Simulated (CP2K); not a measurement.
# HF/3-21G run of C4H5N (pyrrole)

What is the energy change on altering one bond length of C4H5N (pyrrole) at HF/3-21G? 

Program for the calculation: CP2K 2026.2.

3 further runs of the same task are left out: 3 that didn't finish.

## (1) The structure to begin with

C4H5N has 10 atoms, charge 0, and is taken as a singlet. As SMILES, `c1cc[nH]c1`. The shape is that of a PBE0-D4/def2-TZVP optimisation.

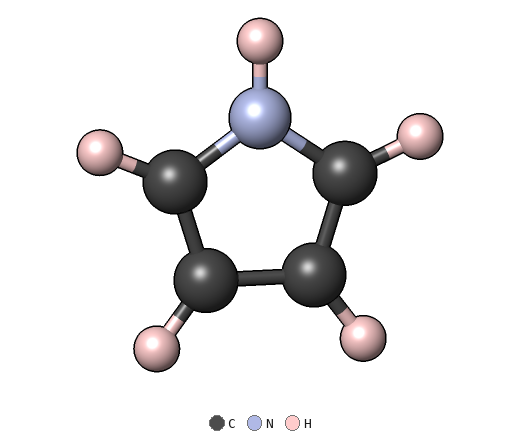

The structure, seen from a chosen angle (carbon dark grey, nitrogen light blue, hydrogen pink).

## (2) A single-point energy at HF/3-21G

molecule.xyz reads:

```xyz
10

C      0.384600     0.594100    -0.956400
C      0.750200    -0.724400    -0.589800
C      0.090300    -1.022300     0.574600
N     -0.655400     0.066100     0.918400
C     -0.486100     1.056300    -0.003400
H      0.721300     1.143400    -1.821400
H      1.421500    -1.381800    -1.119400
H      0.092400    -1.914300     1.179700
H     -1.241900     0.129000     1.729700
H     -0.993800     2.002600     0.090700
```

molecule.inp reads:

```
&GLOBAL
    PROJECT molecule
    RUN_TYPE ENERGY
    PRINT_LEVEL MEDIUM
&END GLOBAL

&FORCE_EVAL
    METHOD Quickstep
    &DFT
        BASIS_SET_FILE_NAME ./3_21g.basis
        POTENTIAL_FILE_NAME POTENTIAL
        &QS
            METHOD GAPW
            EPS_DEFAULT 1.0E-10
        &END QS
        &MGRID
            CUTOFF 280
            REL_CUTOFF 50
            NGRIDS 4
        &END MGRID
        &POISSON
            PERIODIC NONE
            POISSON_SOLVER MULTIPOLE
        &END POISSON
        &SCF
            SCF_GUESS ATOMIC
            EPS_SCF 1.0E-07
            MAX_SCF 80
            ADDED_MOS 10
            &DIAGONALIZATION
                ALGORITHM STANDARD
            &END DIAGONALIZATION
            &MIXING
                METHOD DIRECT_P_MIXING
                ALPHA 0.4
            &END MIXING
        &END SCF
        # exchange and correlation
        &XC
            &XC_FUNCTIONAL NONE
            &END XC_FUNCTIONAL
            # exact exchange
            &HF
                FRACTION 1
                &SCREENING
                    EPS_SCHWARZ 1.0E-10
                &END SCREENING
                &MEMORY
                    MAX_MEMORY 1050
                &END MEMORY
            &END HF
        &END XC
        # extra output
        &PRINT
            &MOMENTS
                PERIODIC F
                REFERENCE COM
                MAX_MOMENT 1
            &END MOMENTS
            &MO ON
                ENERGIES T
                OCCUPATION_NUMBERS T
                NDIGITS 6
                &EACH
                    QS_SCF 0
                &END EACH
                ADD_LAST NUMERIC
            &END MO
            &LOWDIN ON
            &END LOWDIN
            &HIRSHFELD OFF
            &END HIRSHFELD
            &MO_MOLDEN ON
                NDIGITS 8
            &END MO_MOLDEN
        &END PRINT
    &END DFT
    # atoms, cell and kinds
    &SUBSYS
        &CELL
            ABC 9.7 10.9 10.6
            PERIODIC NONE
        &END CELL
        &TOPOLOGY
            COORD_FILE_NAME molecule.xyz
            COORD_FILE_FORMAT XYZ
            &CENTER_COORDINATES
            &END CENTER_COORDINATES
        &END TOPOLOGY
        &KIND C
            BASIS_SET 3-21G
            POTENTIAL ALL
            LEBEDEV_GRID 194
            RADIAL_GRID 100
        &END KIND
        &KIND N
            BASIS_SET 3-21G
            POTENTIAL ALL
            LEBEDEV_GRID 194
            RADIAL_GRID 100
        &END KIND
        &KIND H
            BASIS_SET 3-21G
            POTENTIAL ALL
            LEBEDEV_GRID 194
            RADIAL_GRID 100
        &END KIND
    &END SUBSYS
&END FORCE_EVAL
```

On the command line:

```sh
$ OMP_NUM_THREADS=1 cp2k.psmp -i molecule.inp -o molecule.out
```

The log of the run (excerpt; [...] marks lines left out):

```text
CP2K| version string:                                       CP2K version 2026.2
[...]
 GLOBAL| Method name                                                        CP2K
[...]
 GLOBAL| Run type                                                         ENERGY
[...]
 DFT| Spin restricted Kohn-Sham (RKS) calculation                            RKS
 DFT| Multiplicity                                                             1
[...]
 DFT| Charge                                                                   0
[...]
 QS| Method:                                                                GAPW
[...]
 QS| Density cutoff [a.u.]:                                                140.0
[...]
 QS| Relative density cutoff [a.u.]:                                        25.0
[...]
                             - Atoms:                                         10
[...]
                             - Spherical basis functions:                     55
[...]
 Number of electrons:                                                         36
[...]
     1 P_Mix/Diag. 0.40E+00    0.7     0.64508916      -210.1476501566 -2.10E+02
[...]
    18 DIIS/Diag.  0.41E-07    0.3     0.00000001      -207.6486954061  3.13E-13
  *** SCF run converged in    18 steps ***
[...]
  Overlap energy of the core charge distribution:               0.00001038046828
  Self energy of the core charge distribution:               -171.30293301373641
  Core Hamiltonian energy:                                    -33.26273308273703
  Hartree energy:                                              66.69429862896719
  Exchange-correlation energy:                                  0.00000000000000
  Hartree-Fock Exchange energy:                               -29.03012397609312
[...]
                     Mulliken Population Analysis
 #  Atom  Element  Kind  Atomic population                           Net charge
       1     C        1          6.325313                             -0.325313
       2     C        1          6.325201                             -0.325201
       3     C        1          5.896603                              0.103397
       4     N        2          7.874071                             -0.874071
       5     C        1          5.896473                              0.103527
       6     H        3          0.773502                              0.226498
       7     H        3          0.773316                              0.226684
       8     H        3          0.751880                              0.248120
       9     H        3          0.631894                              0.368106
      10     H        3          0.751747                              0.248253
 # Total charge                             36.000000                 -0.000000
[...]
  Dipole moment [Debye]
    X= -0.1182390E+01 Y=  0.1264447E+00 Z=  0.1632347E+01  Total=      2.0195525
 ENERGY| Total FORCE_EVAL ( QS ) energy [hartree]           -207.648695406117383
[...]
```

Wall time 6.6 s (1 thread of Arm Neoverse V1, shared host); peak memory 0.56 GiB.

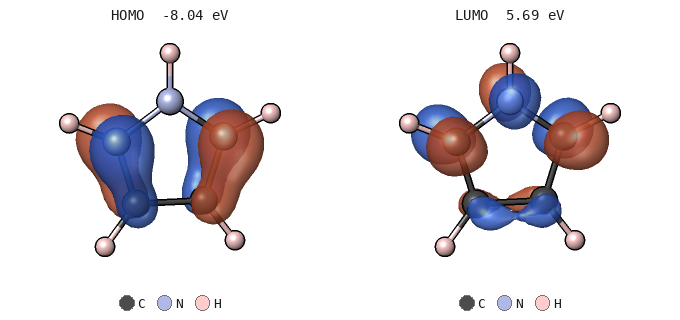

Frontier orbitals of this run, surfaces at ±0.2 Å^-3/2.

## (3) The distorted shape

job.inp reads:

```
&GLOBAL
  PROJECT_NAME job
  RUN_TYPE ENERGY
  PRINT_LEVEL MEDIUM
&END

&FORCE_EVAL
  METHOD QS
  &DFT
    BASIS_SET_FILE_NAME ./3_21g.basis
    POTENTIAL_FILE_NAME POTENTIAL
    &QS
      METHOD GAPW
      EPS_DEFAULT 1.0E-10
    &END
    &MGRID
      CUTOFF 280
      REL_CUTOFF 50
      NGRIDS 4
    &END
    &POISSON
      PERIODIC NONE
      POISSON_SOLVER MULTIPOLE
    &END
    &SCF
      SCF_GUESS ATOMIC
      EPS_SCF 1.0E-06
      MAX_SCF 40
      &OT
        MINIMIZER DIIS
        PRECONDITIONER FULL_ALL
      &END
      &OUTER_SCF
        EPS_SCF 1.0E-06
        MAX_SCF 10
      &END
    &END
    &XC
      &XC_FUNCTIONAL NONE
      &END
      &HF
        FRACTION 1
        &SCREENING
          EPS_SCHWARZ 1.0E-10
        &END
        &MEMORY
          MAX_MEMORY 1050
        &END
      &END
    &END
    &PRINT
      &MOMENTS
        PERIODIC F
        REFERENCE COM
        MAX_MOMENT 1
      &END
      &MO_CUBES
        NLUMO 5
        NHOMO -1
        WRITE_CUBE F
      &END
      &LOWDIN ON
      &END
      &HIRSHFELD OFF
      &END
    &END
  &END
  &SUBSYS
    &CELL
      ABC 9.7 10.9 11.6
      PERIODIC NONE
    &END
    &COORD
      C      5.144800     5.999950     5.408464
      C      5.510400     4.681450     5.775064
      C      4.850500     4.383550     6.939464
      N      4.104800     5.471950     7.283264
      C      4.274100     6.462150     6.361464
      H      5.885551     7.208429     3.505436
      H      6.181700     4.024050     5.245464
      H      4.852600     3.491550     7.544564
      H      3.518300     5.534850     8.094565
      H      3.766400     7.408450     6.455564
    &END
    &KIND C
      BASIS_SET 3-21G
      POTENTIAL ALL
      LEBEDEV_GRID 194
      RADIAL_GRID 100
    &END
    &KIND N
      BASIS_SET 3-21G
      POTENTIAL ALL
      LEBEDEV_GRID 194
      RADIAL_GRID 100
    &END
    &KIND H
      BASIS_SET 3-21G
      POTENTIAL ALL
      LEBEDEV_GRID 194
      RADIAL_GRID 100
    &END
  &END
&END
```

On the command line:

```sh
$ OMP_NUM_THREADS=1 cp2k.psmp job.inp > job.out
```

The log of the run (excerpt; [...] marks lines left out):

```text
CP2K| version string:                                       CP2K version 2026.2
[...]
 GLOBAL| Method name                                                        CP2K
[...]
 GLOBAL| Run type                                                         ENERGY
[...]
 DFT| Spin restricted Kohn-Sham (RKS) calculation                            RKS
 DFT| Multiplicity                                                             1
[...]
 DFT| Charge                                                                   0
[...]
 QS| Method:                                                                GAPW
[...]
 QS| Density cutoff [a.u.]:                                                140.0
[...]
 QS| Relative density cutoff [a.u.]:                                        25.0
[...]
                             - Atoms:                                         10
[...]
                             - Spherical basis functions:                     55
[...]
 Number of electrons:                                                         36
[...]
     1 OT DIIS     0.15E+00    0.8     0.30704773      -197.6338972957 -1.98E+02
[...]
    10 OT DIIS     0.15E+00    0.3     0.00000080      -207.4150383994 -4.08E-10
  *** SCF run converged in    10 steps ***
[...]
  Overlap energy of the core charge distribution:               0.00000920284864
  Self energy of the core charge distribution:               -171.30293301373641
  Core Hamiltonian energy:                                    -33.70467380050933
  Hartree energy:                                              67.14956641311099
  Exchange-correlation energy:                                  0.00000000000000
  Hartree-Fock Exchange energy:                               -28.76644068133832
[...]
  Dipole moment [Debye]
    X= -0.1659545E+01 Y= -0.7079812E+00 Z=  0.2887989E+01  Total=      3.4052615
[...]
 HOMO - LUMO gap [eV] :    9.392173
 ENERGY| Total FORCE_EVAL ( QS ) energy [hartree]           -207.415038399394490
[...]
```

Wall time 18 s (1 thread of Arm Neoverse V1, shared host); peak memory 0.6 GiB.

## (4) Results

At HF/3-21G:

```
                                                         quantity          value
                                        first shape: total energy  -207.64870 Eh
                                       first shape: dipole moment         2.02 D
                                         first shape: HOMO energy       -8.04 eV
                                         first shape: LUMO energy        5.69 eV
                                       first shape: HOMO–LUMO gap       13.73 eV
                                    distorted shape: total energy  -207.41504 Eh
                                   distorted shape: dipole moment         3.41 D
                                     distorted shape: HOMO energy       -8.54 eV
                                     distorted shape: LUMO energy        0.85 eV
                                   distorted shape: HOMO–LUMO gap        9.39 eV
energy change with the C1–H6 bond stretched from 1.079 to 2.373 Å       6.358 eV
```

One bond (distorted shape) is far stretched, which a spin-restricted single reference describes badly; a broken-symmetry solution may lie lower. With the C1–H6 bond stretched from 1.079 to 2.373 Å the energy rises by 6.36 eV (147 kcal/mol). The first shape isn't relaxed at this level, so the change isn't measured from a minimum. A restricted reference can't describe the breaking bond well at this length.
